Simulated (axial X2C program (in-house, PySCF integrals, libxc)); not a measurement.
**Run report: DbLi⁺, relativistic diatomic calculation**

System: DbLi⁺. The reference is closed-shell DbLi²⁺; the roots are the vertical energy changes on adding an electron to it, which gives states of DbLi⁺. The distance is the PBE0 minimum at charge 1.
Method: EOM-EA-CCSD, two-component X2C with atomic mean-field Coulomb and Gaunt terms, Db dyall-acv3z, Li dyall-acv3z (cores contracted) (axial X2C program (in-house, PySCF integrals, libxc)).

### Input
```
{"zs": [105, 3], "q": 1, "bas": ["dyall-acv3z", "dyall-acv3z"], "r0": 2.82, "eom": "ea", "thr": -2.0, "nmax": 92, "grid": [1, 0.96, 1.045, 0.92, 1.09, 1.15]}
```

The line is the task of a batch: nuclear charges, charge, bases, a first guess of the distance and further settings. This report covers the levels named above. The log is that of the reference distance 2.931 Å.

The run was one of a batch that the task file lists, launched with:
```bash
python <driver script> task.json out
```

### Log
```
two-component X2C + atomic mean field  HF
basis functions 282  fitting functions 1218  grid points 5084
iter        total energy     max residual
   1     -39637.776712713     2.81e+00
   2     -39637.821300242     1.79e-02
   3     -39637.821791628     5.43e-02
   4     -39637.822079548     7.44e-03
   5     -39637.822093194     7.96e-04
   6     -39637.822096867     1.49e-03
   7     -39637.822097611     3.57e-04
   8     -39637.822098121     3.59e-04
   9     -39637.822098477     4.36e-04
  10     -39637.822098662     1.84e-04
  11     -39637.822098766     4.67e-05
  12     -39637.822098794     6.51e-05
  13     -39637.822098799     2.19e-05
  14     -39637.822098799     1.14e-06
converged
one-electron -53530.29573431  Coulomb 14504.83383557  exact exchange -619.99449577  xc functional 0.00000000  nuclear repulsion 56.87165522  atomic mean-field constant -49.23735951
correlated 12  virtual 356  natural virtual 92  E(MP2) -0.281267247  MP2 remainder -0.048535026
iter   CCSD correlation   residual
   1     -0.234825977   1.32e-01
   2     -0.244085096   8.38e-02
   3     -0.246222691   4.62e-02
   4     -0.246990298   2.45e-02
   5     -0.247530304   1.01e-02
   6     -0.247522469   5.50e-03
   7     -0.247584105   3.46e-03
   8     -0.247567270   1.58e-03
   9     -0.247583942   7.89e-04
  10     -0.247583162   3.98e-04
  11     -0.247586216   2.27e-04
  12     -0.247583510   1.51e-04
  13     -0.247583748   9.87e-05
  14     -0.247584079   5.73e-05
  15     -0.247584714   3.54e-05
  16     -0.247584936   2.16e-05
  17     -0.247584841   1.24e-05
  18     -0.247584693   7.53e-06
  19     -0.247584633   4.52e-06
  20     -0.247584639   2.80e-06
(T) -0.011990689495044865  T1 0.0208  D1 0.0483  max T2 0.194
EOM-EA-CCSD roots
2*Omega      energy/Eh   energy/eV  one-particle weight
    1      -0.39920362    -10.8629      0.918
    1      -0.38469414    -10.4681      0.903
    1      -0.32797354     -8.9246      0.847
    1      -0.32576029     -8.8644      0.112
    1      -0.30993994     -8.4339      0.009
    3      -0.43604561    -11.8654      0.915
    3      -0.39296866    -10.6932      0.908
    3      -0.33000439     -8.9799      0.009
    3      -0.31960607     -8.6969      0.740
    5      -0.39993182    -10.8827      0.907
    5      -0.32248534     -8.7753      0.001
    7      -0.29793259     -8.1072      0.000
```

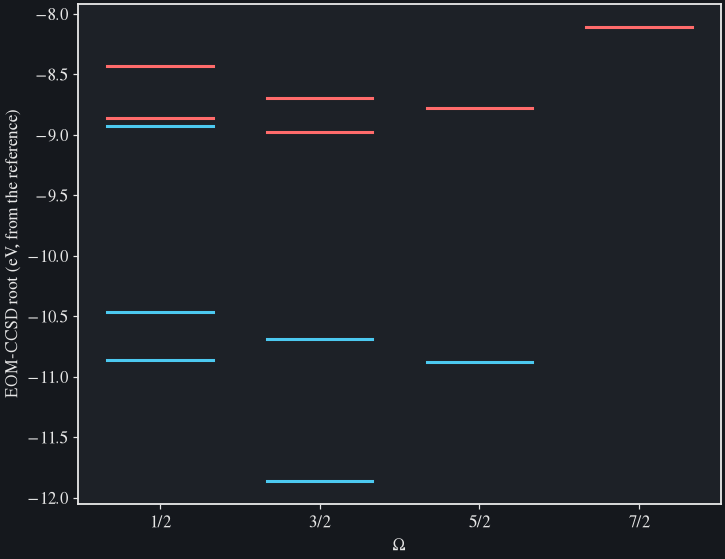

*EOM-CCSD roots by Ω at 2.93 Å; roots whose one-particle weight is under 0.8 have the second colour.*

The lowest has Ω = 3/2 and lies at −11.865 eV, with one-particle weight 0.91. 6 of the 12 roots are less well described at this level.

### Results in brief

- outcome: converged
- HF energy of the reference DbLi²⁺: −39637.82210 hartree
- MP2 energy of the reference DbLi²⁺: −39638.10337 hartree
- CCSD energy of the reference DbLi²⁺ (with the MP2 share of the virtual spinors left out of the coupled-cluster step): −39638.11822 hartree
- CCSD(T) energy of the reference DbLi²⁺: −39638.13021 hartree
- T1 diagnostic (spinor form; for a closed shell √2 times the usual value): 0.021
- hardware: 1 thread of Arm Neoverse V2, 24 GiB of memory available, shared host
- wall time: 16 s
- peak memory: 0.84 GiB
